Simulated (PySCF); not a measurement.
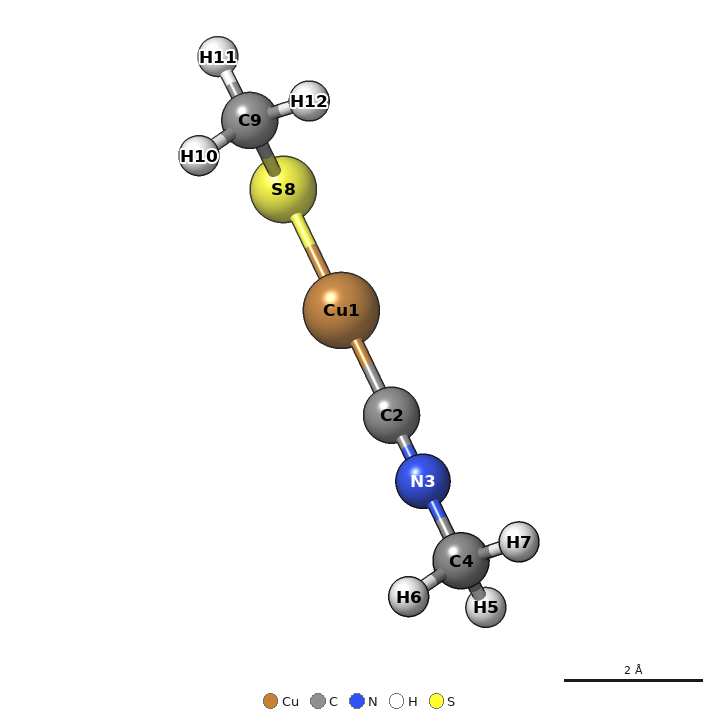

The view is orthographic, and the bar gives the scale. Charge 0, singlet. The computed structure is the end point of a PBE0-D3(BJ)/def2-SVP optimisation. No frequency run is at hand to confirm it as a minimum.

Give an XYZ file in the frame of the picture: x to the right, y up, z towards the viewer, origin at the mean of the atomic positions.

```xyz
12
C3H6CuNS
Cu  -0.23   0.50  -0.97
C    0.49  -1.02  -0.24
N    0.95  -1.98   0.24
C    1.50  -3.14   0.82
H    1.87  -3.82   0.03
H    0.74  -3.66   1.41
H    2.35  -2.86   1.47
S   -1.08   2.26  -1.88
C   -1.56   3.26  -0.44
H   -2.30   2.75   0.20
H   -2.03   4.19  -0.81
H   -0.70   3.54   0.19
```

Timing: the PBE0-D3(BJ)/def2-SVP geometry optimisation behind this (12 atoms in its input) took 75 s on one thread of Arm Neoverse V1, with a peak memory of 0.57 GiB. The host was shared with other jobs.
